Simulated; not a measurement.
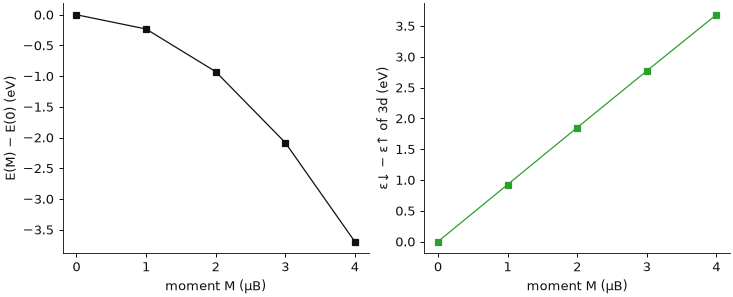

For Fe in [Ar] 3d6 4s2, the spin moment of the 3d shell is fixed at a series of values. Method: scalar-relativistic Kohn-Sham, PBE, spin-polarised, spherical densities, finite nucleus; computed with the in-house radial solver. The plot shows the energy and the exchange splitting.

Q: Describe both curves.

A: The energy falls with the moment, to −3.69 eV at M = 4 μB, the largest moment run, in line with Hund's first rule (at fractional spins the functional's fractional-spin error adds to the fall). A fit E = −I M²/4 gives an exchange integral I of about 0.92 eV, and the exchange splitting grows nearly in proportion to M, to 3.68 eV (0.92 eV per μB).

Time and hardware: 5 timed runs behind this took 0.22 to 0.24 s of wall time each (median 0.23 s), on one thread (processor not recorded).
